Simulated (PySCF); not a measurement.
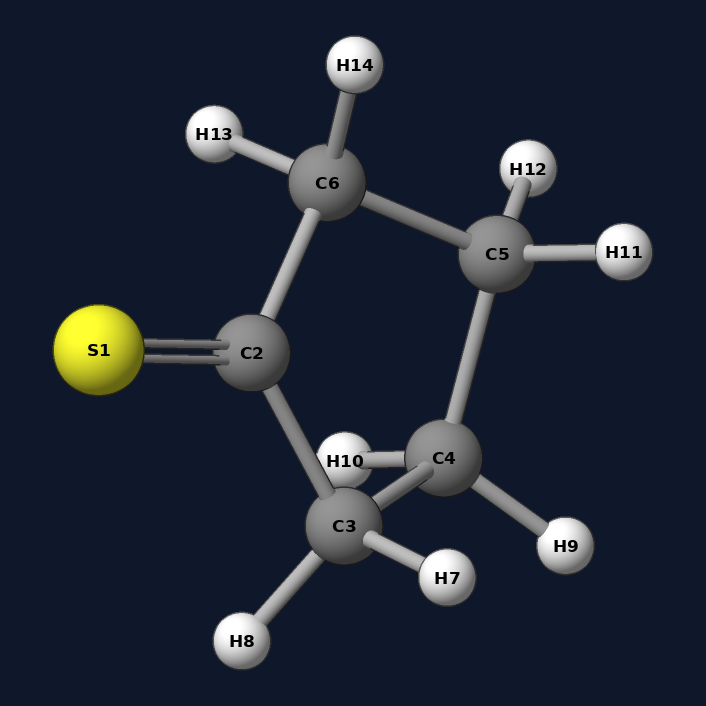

The questions are on ESP-fitted charges. Computed geometry: PBE0-D3(BJ)/def2-SVP optimisation. No frequency run is at hand to confirm it as a minimum. Method: PBE0/pcSseg-1 in acetone (IEF-PCM) (PySCF 2.14.0).

Give the ESP-fitted charges atom by atom.

```tsv
atom	value (e)
S1	−0.37
C2	0.13
C3	−0.01
C4	0.02
C5	0.03
C6	−0.03
H7	0.06
H8	0.02
H9	0.00
H10	0.02
H11	0.02
H12	0.00
H13	0.07
H14	0.02
```

The PBE0/pcSseg-1 NMR shielding run behind this (14 atoms in its input) took 18 s (wall time) on one thread of Intel Xeon Platinum 8488C, with a peak memory of 0.83 GiB. The host was shared with other jobs.
